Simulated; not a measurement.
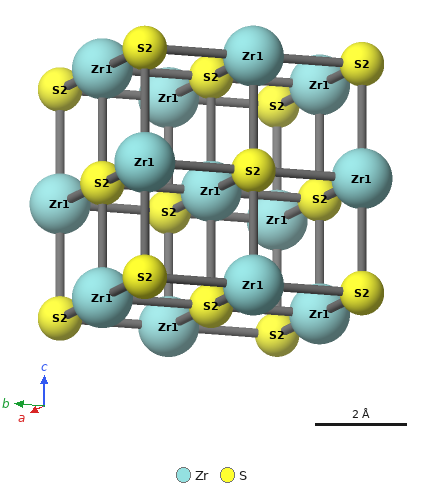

**Figure 1.** The structure (ball-and-stick view of the cell 4 times as large as that of the calculation, set on its symmetry axes, seen at an oblique angle; atoms are numbered from 1 in the order of the input). Near neighbours in the crystal (not all of them lie inside the picture): Zr has 6 S at 2.58 Å; S has 6 Zr at 2.58 Å.

## ZrS: single-point calculation

ZrS (Fm-3m, 2 atoms in the cell), computed with DFT PBEsol, scalar-relativistic, plane waves, PAW, no spin polarisation.

It belongs to a series of runs on one base structure; here: volume 17.218 Å³/atom. Figures and captions count atoms from 1; the log counts them from 0 in places.

What the program printed:
```
Engine: dft, x86_64-unknown-linux-gnu
Pseudopotentials: kind: paw
Pseudopotential: Zr, paw, valence charge 12, recommended cutoff 420 eV (normal), Zr.paw
Pseudopotential: S, paw, valence charge 6, recommended cutoff 420 eV (normal), S.paw
Functional definition: PBEsol
  exchange = pbesol_x
  correlation = pbesol_c
Crystal: 2 atoms, lattice volume = 34.437 Å³
Basis set: ecut = 420 eV, 645 PW (Γ), exchange–correlation on 50×50×50 points (8 copies of the dense FFT grid, shifted against one another)
Bands: 13, of which v1, the nominal top of the filled ones, is band 9 counted from 1 (8 counted from 0)
Symmetry: 48 space group operations
Space group: Fm-3m (ITA 225), of the structure as read, at distance tolerance 3.3e-5 Å
k-points: 72 of 1728
Non-local potential: Zr, projectors of the file, l = 0: 3, l = 1: 2, l = 2: 2, l = 3: 2
Non-local potential: S, projectors of the file, l = 0: 2, l = 1: 2, l = 2: 2
PAW form: soft (Blöchl's): semilocal exchange-correlation on the pseudo side does not see the compensation charge
PAW frozen core: Zr, regenerated for the run's functional, and the local potential with it (the file was generated under x = pbe(κ = 0.804, μ = 0.2195149727645171), c = pbe(β = 0.06672455060314922))
PAW frozen core: S, regenerated for the run's functional, and the local potential with it (the file was generated under x = pbe(κ = 0.804, μ = 0.2195149727645171), c = pbe(β = 0.06672455060314922))
PAW one-centre angular grid: Zr, 590 points (default); XC on 64 Gauss nodes
PAW one-centre angular grid: S, 110 points (default); XC on 64 Gauss nodes
Initial density: superposition of atomic densities (neutral atoms: chi_scale 0, normalization atom), corrected by the library's trained network
Initial wavefunctions: pseudopotential atomic-orbital guess
Functional: x = pbesol(κ = 0.804, μ = 0.12345679012345678), c = pbesol(β = 0.046)
SCF iter   1: F=—  HF=-5016.606860 eV  |F-HF|=—  |Δ(HF+E_count)|=         —  Δρ=4.23e-3  dr2=7.57e-3  ethr=1.77e-3  ⟨swp⟩=5.3  Hψ=11801  notcnv=0
automatic band count: the SCF goes on with 17 bands, as 13 were too few: the levels above may hold too much charge
preconditioner: auto → Kerker (q_TF=auto, 2.449 Å⁻¹)  [metal: Δε(μ)=0.045 eV  Ē_g=11.758 eV  σ=0.050 eV  W_gap=0.46  n_scr=14 (ndim 8)  ℏωp=20.0 eV  f_vac=0.000  D(μ)=1.40/eV (n_scr^D=14)]
SCF iter   2: F=—  HF=-5016.603526 eV  |F-HF|=—  |Δ(HF+E_count)|=   3.33e-3  Δρ=2.64e-3  dr2=2.79e-3  ethr=4.20e-5  ⟨swp⟩=1.3  Hψ=1851  notcnv=0  defer=61
SCF iter   3: F=—  HF=-5016.602719 eV  |F-HF|=—  |Δ(HF+E_count)|=   8.07e-4  Δρ=4.56e-4  dr2=4.03e-5  ethr=1.55e-5  ⟨swp⟩=2.2  Hψ=1484  notcnv=0  defer=61
SCF iter   4: F=—  HF=-5016.602706 eV  |F-HF|=—  |Δ(HF+E_count)|=   1.30e-5  Δρ=1.92e-4  dr2=8.37e-6  ethr=2.24e-7  ⟨swp⟩=1.8  Hψ=1484  notcnv=0  defer=61
SCF iter   5: F=—  HF=-5016.602706 eV  |F-HF|=—  |Δ(HF+E_count)|=   1.38e-7  Δρ=3.39e-5  dr2=4.23e-7  ethr=4.65e-8  ⟨swp⟩=2.1  Hψ=1684  notcnv=0  defer=61
SCF iter   6: F=-5016.602705 eV  HF=-5016.602705 eV  |F-HF|=2.83e-9  |Δ(HF+E_count)|=   5.67e-8  Δρ=5.49e-6  dr2=1.13e-8  ethr=5.56e-10  ⟨swp⟩=7.5  Hψ=5482  notcnv=0
SCF 1 converged in 6 iterations: F = -5016.602705 eV  dr2 = 1.13e-8
  greatest PAW one-centre occupation: 0.996 electrons in one spin orbital (limit 2), on the Zr atom at site 0 (counted from 0), in its partial waves of l = 0
```

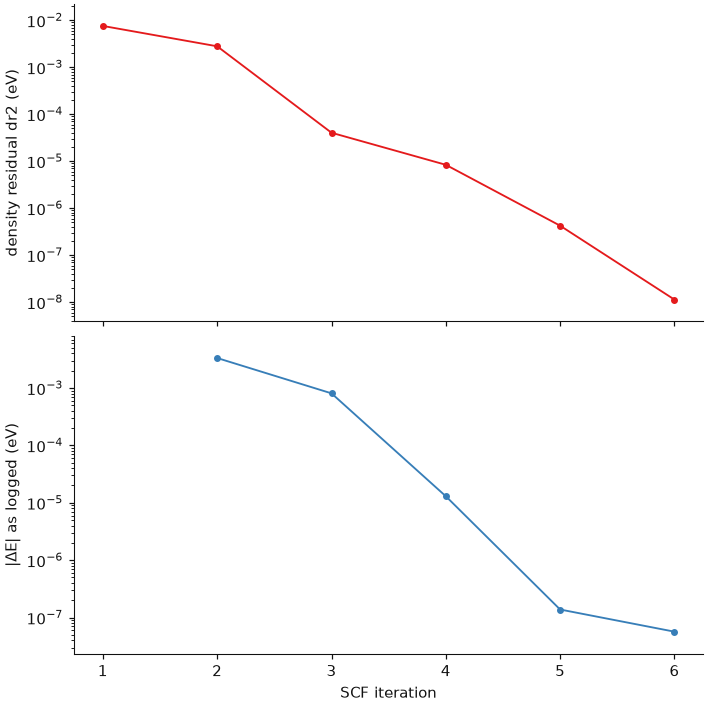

**Figure 2.** Convergence of the self-consistent field: density residual dr2 and size of the energy change against the SCF iteration. The residual falls at every step.

```
SCF converged after 6 iterations
Free energy (F): -5016.602705 eV
Harris-Foulkes:  -5016.602705 eV  (|F-HF|=2.83e-9)
Internal energy: -5016.600855 eV  (E = F + TS)
E sigma→0 (E₀):  -5016.601780 eV
Entropy (-TS):   -0.001850 eV (-0.925 meV/atom)
Fermi energy:    15.261573 eV
--- Per-component energies (eV) ---
  E_band       = -59.808656
  E_kinetic    = 446.539596
  E_local      = -671.628693  (includes V_loc(G=0)·N_el)
  E_nonlocal   = 109.524118
  E_hartree    = 212.144977
  E_xc         = -259.682428
  E_vxc        = -281.925863  (∫ρ·V_xc dr)
  E_paw        = -3484.444106  (= ΣΔE_a)
  E_vpaw       = -86.609847  (= ΣTr[D̂ρ^β])
  E_aug_tail   = 0.000027  (compensation charges beyond the density's cutoff)
  E_ewald      = -1369.282016
  E_core_change = 0.227670  (= ΣΔE_core)
  E_smearing   = -0.001850  (= −TS)
  E_closure    = 0.000000  (closes the sum)
  Σ components = -5016.602705   (vs F -5016.602705, Δ=0.00e0)
--- Forces (eV/Å), atoms counted from 1 ---
  atom   1  Zr     0.00000000    -0.00000000     0.00000000
  atom   2  S     -0.00000000     0.00000000    -0.00000000
  max |Σ_I F_I| component: 3.38e-29 eV/Å
--- Stress (GPa, compression-positive) ---
        0.002741       0.000000      -0.000000
        0.000000       0.002741      -0.000000
        0.000000       0.000000       0.002741
  P = ⅓ Tr σ = 0.0027 GPa (0.027 kbar)
--- Band table (eV; the first three rows and the last of 72) ---
  k-point 0: bands = ["-34.4734", "-12.4701", "-12.4701", "-12.4701", "-0.7559", "11.7766", "11.7766", "11.7766", "13.8212", "13.8212", "13.8212", "14.5444", "14.5444", "17.5062", "22.4320", "27.8860", "27.8860"]
  k-point 1: bands = ["-34.4711", "-12.5005", "-12.4726", "-12.4726", "-0.6571", "11.2139", "11.3906", "11.3906", "13.9897", "13.9897", "14.0476", "15.0512", "15.0512", "17.9177", "22.7512", "27.2820", "27.5281"]
  k-point 2: bands = ["-34.4649", "-12.5823", "-12.4793", "-12.4793", "-0.3783", "10.1083", "10.6890", "10.6890", "14.3873", "14.3927", "14.3927", "16.2017", "16.2017", "18.8995", "23.4509", "26.2847", "26.4771"]
  k-point 71: bands = ["-34.4288", "-12.7036", "-12.7036", "-12.6240", "0.4942", "9.0144", "9.2718", "9.2718", "15.3262", "15.3262", "17.1853", "17.8700", "17.8808", "23.4527", "23.7285", "23.7285", "24.0656"]
```

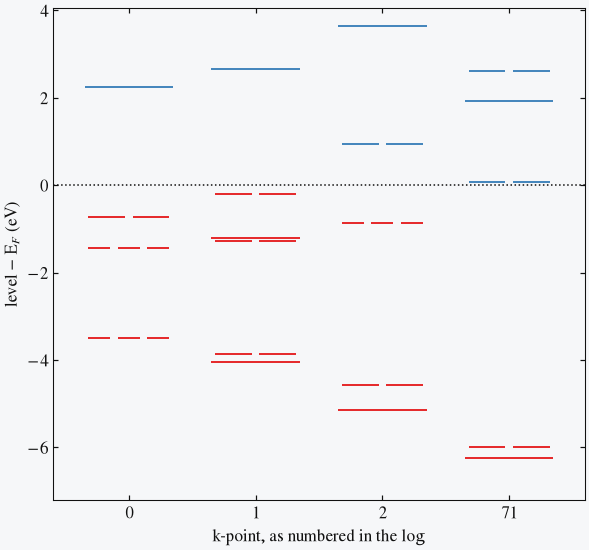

**Figure 3.** Kohn–Sham levels near the Fermi level (dotted) at the few k-points that the log prints; levels within 0.02 eV of each other stand side by side. The system is metallic on the full mesh.

This output came from the following input.

The input:
```yaml
crystal:
  lattice:
    - [0.0, 2.5822446051, 2.5822446051]
    - [2.5822446051, 0.0, 2.5822446051]
    - [2.5822446051, 2.5822446051, 0.0]
  atoms:
    - { symbol: Zr, position: [0.5, 0.5, 0.5] }
    - { symbol: S, position: [0.0, 0.0, 0.0] }
basis:
  ecutwfc: 420
  ecutrho_ratio: 4
kpoints:
  mp_grid: { grid: [12, 12, 12] }
hamiltonian:
  xc: pbesol
scf:
  occupations: { method: gaussian, width: 0.05 }
output:
  forces: true
  stress: true
  eigenvalues: true
```

Launched with:
```bash
dft run input.yaml --threads 8 --pin off --max-ram 15360MiB --backend cpu --events-out ev --progress --plain --runs-dir out
```

Key numbers:

| quantity | value |
| --- | --- |
| outcome | converged |
| space group (tolerance 0.01 Å) | Fm-3m (225) |
| electrons treated | 18 |
| free energy | −5016.6027 eV |
| Fermi energy | 15.262 eV |
| gap on the k-point mesh | none (metallic) |
| pressure | 0.00 GPa |
| largest force (length of the vector) | under 0.001 eV/Å |
| hardware | 8 threads of AMD EPYC (Zen 5), 32 GiB of memory available, shared host |
| peak memory | 0.41 GiB |

Timing: the PBEsol single point behind this (2 atoms in its input) took 0.27 s (wall time) on 8 threads of AMD EPYC 9R45 (Zen 5). The machine was shared with other jobs. The program was a development build.
